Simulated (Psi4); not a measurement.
# GeNH4Cl (SMILES [NH2][GeH2][Cl]): a chain of runs

Aim: a geometry optimisation (singlet GeNH4Cl, wB97X-D/def2-SVPD), then the energy (doublet GeNH4Cl+, U-wB97X-D/def2-SVPD), then a geometry optimisation (doublet GeNH4Cl+, U-wB97X-D/def2-SVPD), then a single-point energy (doublet GeNH4Cl−, U-wB97X-D/def2-SVPD), then a structure relaxation (doublet GeNH4Cl−, U-wB97X-D/def2-SVPD) of ClGeH4N. 

Program for the calculation: Psi4 1.11.

## (1) The system as given

GeNH4Cl has 7 atoms, charge 0, and is taken as a singlet. As SMILES, `[NH2][GeH2][Cl]`. The coordinates come from a PBE0-D4/def2-TZVP (4 decimals) relaxation. This is one conformer, not always the lowest. The run starts from this shape.

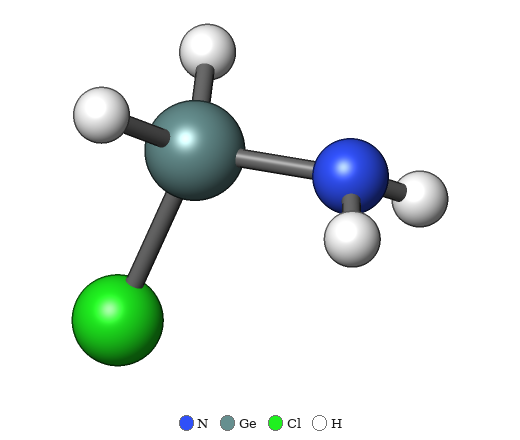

The structure, seen from a chosen angle (nitrogen blue, germanium teal, chlorine green, hydrogen white).

## (2) A geometry optimisation at wB97X-D/def2-SVPD (density fitting) (run 1)

clgeh4n.sdf

```

     RDKit          3D

  7  6  0  0  0  0  0  0  0  0999 V2000
   -0.7929    0.5155   -0.7227 N   0  0  0  0  0  0  0  0  0  0  0  0
    0.5799    0.0033    0.3532 Ge  0  0  0  0  0  4  0  0  0  0  0  0
    0.3945   -2.0546    1.0345 Cl  0  0  0  0  0  0  0  0  0  0  0  0
   -1.7009    0.5268   -0.2796 H   0  0  0  0  0  0  0  0  0  0  0  0
   -0.8589    0.0147   -1.5977 H   0  0  0  0  0  0  0  0  0  0  0  0
    0.5593    0.8649    1.6172 H   0  0  0  0  0  0  0  0  0  0  0  0
    1.8802    0.0613   -0.4506 H   0  0  0  0  0  0  0  0  0  0  0  0
  2  1  1  0
  3  2  1  0
  4  1  1  0
  5  1  1  0
  6  2  1  0
  7  2  1  0
M  END
$$$$
```

clgeh4n.py

```python
import psi4
from rdkit import Chem

psi4.set_memory(1600000000)
psi4.set_num_threads(1)
psi4.core.set_output_file('psi4.out', False)

rd = Chem.SDMolSupplier('clgeh4n.sdf', removeHs=False, sanitize=False)[0]
xyz = rd.GetConformer().GetPositions()
atoms = '\n'.join(f'{a.GetSymbol()} {x:.4f} {y:.4f} {z:.4f}' for a, (x, y, z) in zip(rd.GetAtoms(), xyz))
molecule = psi4.geometry('0 1\n' + atoms + '\nsymmetry c1')

e = psi4.optimize('wb97x-d/def2-SVPD', molecule=molecule)
print(f'wb97x-d/def2-SVPD energy: {e:.10f} Eh')
molecule.save_xyz_file('final.xyz', False)
```

Launch:

```console
$ python clgeh4n.py
```

psi4.out:

```text
[...]
  Running in c1 symmetry.
[...]
  Nuclear repulsion =  274.823479780225739
[...]
  Multiplicity = 1
[...]
  Nalpha       = 30
  Nbeta        = 30
[...]
    Number of basis functions: 117
[...]
   @DF-RKS iter   1: -2592.70304159123316   -2.26876e+00   2.06033e-02 DIIS/ADIIS
[...]
   @DF-RKS iter   7: -2594.02814459864794   -5.00222e-12   4.94791e-09 DIIS
[...]
    Orbital Energies [Eh]
    ---------------------
    Doubly Occupied:
       1A   -398.998956     2A   -101.665658     3A    -49.969091
       4A    -44.481721     5A    -44.480419     6A    -44.480329
       7A    -14.451544     8A     -9.569779     9A     -7.321484
      10A     -7.315436    11A     -7.315278    12A     -6.372811
      13A     -4.541765    14A     -4.537757    15A     -4.536812
      16A     -1.354186    17A     -1.352847    18A     -1.350280
      19A     -1.347774    20A     -1.347678    21A     -0.952233
      22A     -0.896972    23A     -0.657641    24A     -0.591063
      25A     -0.496439    26A     -0.459419    27A     -0.458628
      28A     -0.397152    29A     -0.386019    30A     -0.362735
[...]
  @DF-RKS Final Energy: -2594.02814459864794
   => Energetics <=
    Nuclear Repulsion Energy =            273.1747103762439792
    One-Electron Energy =               -4150.7576069118695159
    Two-Electron Energy =                1369.1007994027099812
    DFT Exchange-Correlation Energy =     -85.5441747172267242
    Empirical Dispersion Energy =          -0.0018727485057187
    VV10 Nonlocal Energy =                  0.0000000000000000
    Total Energy =                      -2594.0281445986479412
[...]
 Multipole Moments:
 ------------------------------------------------------------------------------------
     Multipole            Electronic (a.u.)      Nuclear  (a.u.)        Total (a.u.)
 ------------------------------------------------------------------------------------
 L = 1.  Multiply by 2.5417464519 to convert [e a0] to [Debye]
 Dipole X            :          3.3591149           -3.5979893           -0.2388744
 Dipole Y            :          0.7199867           -0.0491197            0.6708670
 Dipole Z            :          1.8659401           -2.2792191           -0.4132790
 Magnitude           :                                                    0.8233608
[...]
  -Total Gradient:
     Atom            X                  Y                   Z
    ------   -----------------  -----------------  -----------------
       1        0.000100243604    -0.000051468956     0.000084156646
       2        0.000085678153    -0.000176634533     0.000123375157
       3       -0.000063438957    -0.000189787504     0.000033232420
       4        0.000117453077    -0.000028285859     0.000092438547
       5        0.000122759709    -0.000031531749     0.000084134148
       6        0.000083852182    -0.000224862413     0.000143500872
       7        0.000085955675    -0.000226134280     0.000140192653
[...]
    Final optimized geometry and variables:
    Molecular point group: c1
    Full point group: C1
    Geometry (in Angstrom), charge = 0, multiplicity = 1:
    N           -1.164367194286     0.987927009616    -1.127664810569
    GE           0.218529111026     0.508629272812    -0.058056712589
    CL           0.050626525108    -1.571734927163     0.643097117670
    H           -2.081113866955     1.052252370149    -0.700920045541
    H           -1.231067024225     0.535144102539    -2.031662757555
    H            0.191249928188     1.359559937521     1.207984425782
    H            1.513944910155     0.554918512173    -0.862694977146
[...]
```

Standard output:

```text
Some dependencies such as QCElemental have not yet finished migration to pydantic v2. If issues are encountered please downgrade pydantic or upgrade QCElemental as appropriate
	Previous geometry is closer to target in internal coordinates, so using that one.

	Best geometry has RMS(Delta(q)) = 3.38e-08

Optimizer: Optimization complete!
wb97x-d/def2-SVPD energy: -2594.0281445986 Eh
```

Wall time 1.7 min (1 thread of AMD EPYC 7R43 (Zen 3), shared host); peak memory 0.94 GiB.

Step by step:

```
step  energy from the first frame kept (eV)  largest force (eV/Å)
   0                                 0.0000                0.4873
   1                                -0.0080                0.2184
   2                                -0.0098                0.0766
   3                                -0.0102                0.0312
   4                                -0.0103                0.0176
   5                                -0.0104                0.0155
   6                                -0.0104                0.0144
```

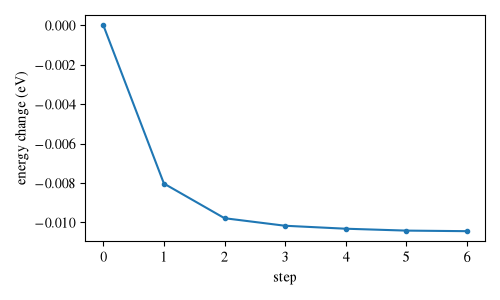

Energy along the run.

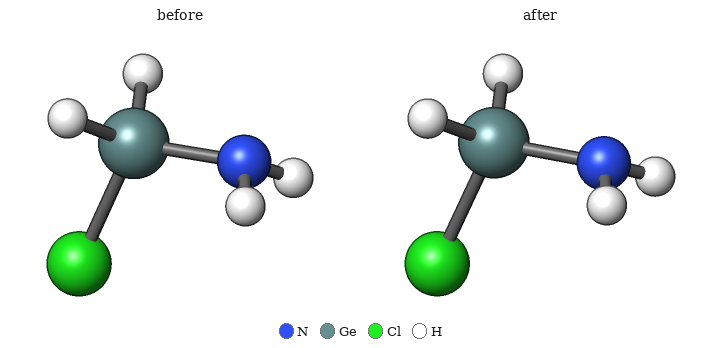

Before and after, at one scale.

After the run. Bond lengths: N1–Ge2 1.813 Å, Ge2–Cl3 2.202 Å, N1–H4 1.013 Å, N1–H5 1.013 Å, Ge2–H6 1.526 Å, Ge2–H7 1.526 Å. Angles: N1–Ge2–Cl3 112.3°, N1–Ge2–H6 109.2°, N1–Ge2–H7 109.2°, Cl3–Ge2–H6 105.2°, Cl3–Ge2–H7 105.2°, Ge2–N1–H4 117.3°, Ge2–N1–H5 117.3°, H6–Ge2–H7 115.8°, H4–N1–H5 110.2°.

## (3) The doublet cation: the energy at U-wB97X-D/def2-SVPD (density fitting) (run 2)

clgeh4n.in

```
memory 1.6 GB

molecule {
  1 2
  N
  Ge 1 1.812786
  Cl 2 2.201754 1 112.30553
  H 1 1.013249 2 117.28937 3 67.31096
  H 1 1.013248 4 110.15518 2 137.63896
  H 2 1.525676 1 109.17897 5 176.46998
  H 2 1.525677 6 115.843 1 123.70666
  symmetry c1
}

set reference uks

energy_value, wavefunction = energy('wb97x-d/def2-SVPD', return_wfn=True)
```

Launch:

```console
$ psi4 -i clgeh4n.in -o clgeh4n.out -n 1
```

clgeh4n.out:

```text
[...]
  Running in c1 symmetry.
[...]
  Nuclear repulsion =  273.174705042791345
[...]
  Multiplicity = 2
[...]
  Nalpha       = 30
  Nbeta        = 29
[...]
    Number of basis functions: 117
[...]
   @DF-UKS iter   1: -2592.27368912950578   -1.86615e+00   2.06628e-02 ADIIS/DIIS
[...]
   @DF-UKS iter  15: -2593.61870860963973    1.98358e-07   9.55887e-07 DIIS
[...]
   @S^2 Observed:                7.555913085E-01
[...]
    Orbital Energies [Eh]
    ---------------------
    Alpha Occupied:
       1A   -399.226502     2A   -102.001878     3A    -50.197326
       4A    -44.710341     5A    -44.708682     6A    -44.707935
       7A    -14.641260     8A     -9.903260     9A     -7.663168
      10A     -7.649810    11A     -7.644283    12A     -6.600562
      13A     -4.770967    14A     -4.765039    15A     -4.763275
      16A     -1.583084    17A     -1.579788    18A     -1.579704
      19A     -1.574479    20A     -1.574216    21A     -1.219270
      22A     -1.134816    23A     -0.887862    24A     -0.776148
      25A     -0.741350    26A     -0.737263    27A     -0.709426
      28A     -0.667346    29A     -0.666895    30A     -0.557142
    Alpha Virtual:
[...]
  @DF-UKS Final Energy: -2593.61870860963973
   => Energetics <=
    Nuclear Repulsion Energy =            273.1747050427913450
    One-Electron Energy =               -4135.9395350456015876
    Two-Electron Energy =                1354.5036862292333808
    DFT Exchange-Correlation Energy =     -85.3556920877420993
    Empirical Dispersion Energy =          -0.0018727483201151
    VV10 Nonlocal Energy =                  0.0000000000000000
    Total Energy =                      -2593.6187086096392704
[...]
 Multipole Moments:
 ------------------------------------------------------------------------------------
     Multipole            Electronic (a.u.)      Nuclear  (a.u.)        Total (a.u.)
 ------------------------------------------------------------------------------------
 L = 1.  Multiply by 2.5417464519 to convert [e a0] to [Debye]
 Dipole X            :         -0.0000032            0.0000038            0.0000006
 Dipole Y            :          0.9164689           -1.2345953           -0.3181264
 Dipole Z            :          4.1454921           -4.0765875            0.0689046
 Magnitude           :                                                    0.3255031
[...]
```

Wall time 29 s (1 thread of AMD EPYC 7R43 (Zen 3), shared host); peak memory 0.83 GiB.

## (4) The doublet cation: a structure relaxation at U-wB97X-D/def2-SVPD (density fitting) (run 3)

clgeh4n.py

```python
import psi4

psi4.set_memory('1600 MB')
psi4.set_num_threads(1)
psi4.core.set_output_file('psi4.out', False)

molecule = psi4.geometry("""
1 2
N     -0.806376     0.492315    -0.722322
Ge     0.576520     0.013017     0.347287
Cl     0.408618    -2.067347     1.048440
H     -1.723123     0.556640    -0.295577
H     -0.873076     0.039532    -1.626319
H      0.549241     0.863948     1.613328
H      1.871936     0.059306    -0.457352
symmetry c1
""")

psi4.set_options({
    'basis': 'def2-SVPD',
    'reference': 'uks',
    'geom_maxiter': 50,
})

E = psi4.optimize("wb97x-d")
print(f'wb97x-d energy: {E:.10f} Eh')
print(molecule.to_string(dtype='xyz', units='Angstrom'))
```

Launch:

```console
$ python clgeh4n.py
```

psi4.out:

```text
[...]
  Running in c1 symmetry.
[...]
  Nuclear repulsion =  273.174722745513122
[...]
  Multiplicity = 2
[...]
  Nalpha       = 30
  Nbeta        = 29
[...]
    Number of basis functions: 117
[...]
   @DF-UKS iter   1: -2592.27368897383712   -1.86614e+00   2.06628e-02 DIIS/ADIIS
[...]
   @DF-UKS iter   7: -2593.63692013585705   -3.18323e-12   4.30639e-09 DIIS
[...]
   @S^2 Observed:                7.527113872E-01
[...]
    Orbital Energies [Eh]
    ---------------------
    Alpha Occupied:
       1A   -399.221227     2A   -101.959467     3A    -50.191870
       4A    -44.706042     5A    -44.702291     6A    -44.702273
       7A    -14.664149     8A     -9.860098     9A     -7.624247
      10A     -7.603844    11A     -7.601030    12A     -6.594140
      13A     -4.766805    14A     -4.757047    15A     -4.755993
      16A     -1.577572    17A     -1.573296    18A     -1.571666
      19A     -1.568655    20A     -1.566538    21A     -1.164714
      22A     -1.153964    23A     -0.874322    24A     -0.798547
      25A     -0.715311    26A     -0.705488    27A     -0.668431
      28A     -0.659577    29A     -0.645080    30A     -0.578970
    Alpha Virtual:
[...]
  @DF-UKS Final Energy: -2593.63692013585705
   => Energetics <=
    Nuclear Repulsion Energy =            249.5646236129299496
    One-Electron Energy =               -4089.5461882442359638
    Two-Electron Energy =                1331.6849016737951388
    DFT Exchange-Correlation Energy =     -85.3384358192130463
    Empirical Dispersion Energy =          -0.0018213591334195
    VV10 Nonlocal Energy =                  0.0000000000000000
    Total Energy =                      -2593.6369201358570535
[...]
 Multipole Moments:
 ------------------------------------------------------------------------------------
     Multipole            Electronic (a.u.)      Nuclear  (a.u.)        Total (a.u.)
 ------------------------------------------------------------------------------------
 L = 1.  Multiply by 2.5417464519 to convert [e a0] to [Debye]
 Dipole X            :          3.2861141           -3.5863757           -0.3002616
 Dipole Y            :          1.9020248           -1.5528901            0.3491347
 Dipole Z            :          1.3599717           -1.6874425           -0.3274707
 Magnitude           :                                                    0.5650567
[...]
  -Total Gradient:
     Atom            X                  Y                   Z
    ------   -----------------  -----------------  -----------------
       1        0.000107347756    -0.000030131241     0.000080280724
       2        0.000111310051    -0.000067489516     0.000097312023
       3        0.000064235876    -0.000073909591     0.000069750708
       4        0.000123084729    -0.000036982655     0.000103839023
       5        0.000131968267    -0.000042376064     0.000089928108
       6        0.000106771344    -0.000084986411     0.000100115560
       7        0.000105858357    -0.000084402863     0.000101546379
[...]
    Final optimized geometry and variables:
    Molecular point group: c1
    Full point group: C1
    Geometry (in Angstrom), charge = 1, multiplicity = 2:
    N           -1.266204668846     0.818924503239    -1.127045026028
    GE           0.171856658905     0.670448716749    -0.150752740924
    CL           0.198995356123    -1.838998906181     0.841731239838
    H           -2.164782367551     1.099021830212    -0.748919218290
    H           -1.295381567716     0.570139328119    -2.109964230351
    H            0.083940474514     1.211013954798     1.261662465207
    H            1.459493690582     0.374221765655    -0.891763292495
[...]
```

On the terminal:

```text
Some dependencies such as QCElemental have not yet finished migration to pydantic v2. If issues are encountered please downgrade pydantic or upgrade QCElemental as appropriate
	Change in internal coordinate of 5.25e-01 exceeds limit of 5.00e-01.
	Skipping Hessian update for step 2.
	Change in internal coordinate of 6.27e-01 exceeds limit of 5.00e-01.
	Skipping Hessian update for step 1.
	Change in internal coordinate of 5.34e-01 exceeds limit of 5.00e-01.
	Skipping Hessian update for step 3.
	Change in internal coordinate of 7.14e-01 exceeds limit of 5.00e-01.
	Skipping Hessian update for step 2.
	Change in internal coordinate of 8.16e-01 exceeds limit of 5.00e-01.
	Skipping Hessian update for step 1.
	Change in internal coordinate of 5.74e-01 exceeds limit of 5.00e-01.
	Skipping Hessian update for step 3.
	Change in internal coordinate of 7.55e-01 exceeds limit of 5.00e-01.
	Skipping Hessian update for step 2.
	Change in internal coordinate of 8.57e-01 exceeds limit of 5.00e-01.
	Skipping Hessian update for step 1.
	Previous geometry is closer to target in internal coordinates, so using that one.

	Best geometry has RMS(Delta(q)) = 1.71e-06

	Previous geometry is closer to target in internal coordinates, so using that one.

	Best geometry has RMS(Delta(q)) = 1.23e-07

Optimizer: Optimization complete!
wb97x-d energy: -2593.6369201359 Eh
7
1 2 ClGeH4N
N                    -1.266204668846     0.818924503239    -1.127045026028
Ge                    0.171856658905     0.670448716749    -0.150752740924
Cl                    0.198995356123    -1.838998906181     0.841731239838
H                    -2.164782367551     1.099021830212    -0.748919218290
H                    -1.295381567716     0.570139328119    -2.109964230351
H                     0.083940474514     1.211013954798     1.261662465207
H                     1.459493690582     0.374221765655    -0.891763292495
```

Wall time 5.7 min (1 thread of AMD EPYC 7R43 (Zen 3), shared host); peak memory 0.92 GiB.

Steps, from the record of the run:

```
step  energy from the first frame kept (eV)  largest force (eV/Å)
   0                                 0.0000                2.8043
   1                                -0.1902                1.6859
   2                                -0.3338                0.9629
   3                                -0.3981                0.6704
   4                                -0.4617                0.3050
   5                                -0.4893                0.1108
   6                                -0.4926                0.1293
   7                                -0.4948                0.0571
   8                                -0.4952                0.0378
   9                                -0.4953                0.0232
  10                                -0.4955                0.0133
  11                                -0.4955                0.0114
  12                                -0.4956                0.0087
```

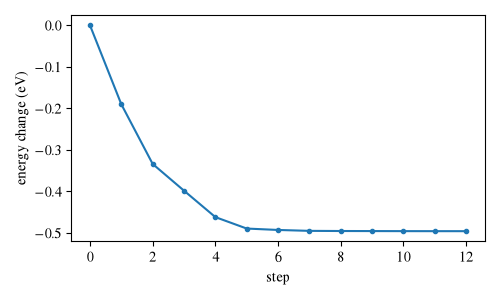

Energy along the run.

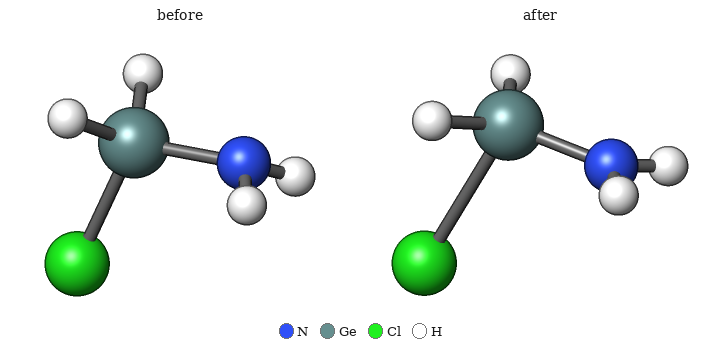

Before and after, at one scale.

After the run. Bond lengths: N1–Ge2 1.744 Å, N1–H4 1.014 Å, N1–H5 1.014 Å, Ge2–H6 1.515 Å, Ge2–H7 1.515 Å. Angles: N1–Ge2–H6 116.3°, N1–Ge2–H7 116.3°, Ge2–N1–H4 123.0°, Ge2–N1–H5 123.0°, H6–Ge2–H7 125.1°, H4–N1–H5 113.8°. A long bond or contact: Ge2–Cl3 2.699 Å.

## (5) The doublet anion: a single-point energy at U-wB97X-D/def2-SVPD (density fitting) (run 4)

calc.dat

```
memory 1600 MB

molecule molecule1 {
  -1 2
  N     -0.806376     0.492315    -0.722322
  Ge     0.576520     0.013017     0.347287
  Cl     0.408618    -2.067347     1.048440
  H     -1.723123     0.556640    -0.295577
  H     -0.873076     0.039532    -1.626319
  H      0.549241     0.863948     1.613328
  H      1.871936     0.059306    -0.457352
  symmetry c1
}

set basis def2-SVPD
set reference uks

e = energy('wb97x-d')
```

Launch:

```console
$ psi4 calc.dat calc.out -n 1
```

calc.out:

```text
[...]
  Running in c1 symmetry.
[...]
  Nuclear repulsion =  273.174722745513122
[...]
  Multiplicity = 2
[...]
  Nalpha       = 31
  Nbeta        = 30
[...]
    Number of basis functions: 117
[...]
   @DF-UKS iter   1: -2592.38477517246520   -1.97723e+00   2.12960e-02 ADIIS/DIIS
[...]
   @DF-UKS iter  19: -2593.97034720629199   -2.58425e-07   6.45490e-07 DIIS
[...]
   @S^2 Observed:                7.509673123E-01
[...]
    Orbital Energies [Eh]
    ---------------------
    Alpha Occupied:
       1A   -398.808511     2A   -101.501842     3A    -49.779930
       4A    -44.292554     5A    -44.290980     6A    -44.290695
       7A    -14.282830     8A     -9.406571     9A     -7.157761
      10A     -7.152631    11A     -7.152482    12A     -6.184143
      13A     -4.353386    14A     -4.347996    15A     -4.347973
      16A     -1.165950    17A     -1.163691    18A     -1.162445
      19A     -1.159366    20A     -1.158295    21A     -0.785686
      22A     -0.736391    23A     -0.483999    24A     -0.424400
      25A     -0.329755    26A     -0.292334    27A     -0.284920
      28A     -0.238805    29A     -0.224035    30A     -0.198563
      31A      0.057618
[...]
  @DF-UKS Final Energy: -2593.97034720629199
   => Energetics <=
    Nuclear Repulsion Energy =            273.1747227455131224
    One-Electron Energy =               -4161.3002192874246248
    Two-Electron Energy =                1379.7565307866675539
    DFT Exchange-Correlation Energy =     -85.5995087026912671
    Empirical Dispersion Energy =          -0.0018727483563033
    VV10 Nonlocal Energy =                  0.0000000000000000
    Total Energy =                      -2593.9703472062915353
[...]
 Multipole Moments:
 ------------------------------------------------------------------------------------
     Multipole            Electronic (a.u.)      Nuclear  (a.u.)        Total (a.u.)
 ------------------------------------------------------------------------------------
 L = 1.  Multiply by 2.5417464519 to convert [e a0] to [Debye]
 Dipole X            :          2.9816046           -3.5979881           -0.6163834
 Dipole Y            :         -1.2343170           -0.0491192           -1.2834362
 Dipole Z            :          2.3842198           -2.2792220            0.1049978
 Magnitude           :                                                    1.4276420
[...]
```

It took 34 s on 1 thread of AMD EPYC 7R43 (Zen 3), shared host; peak memory 0.83 GiB.

[end of part 1 of 2]
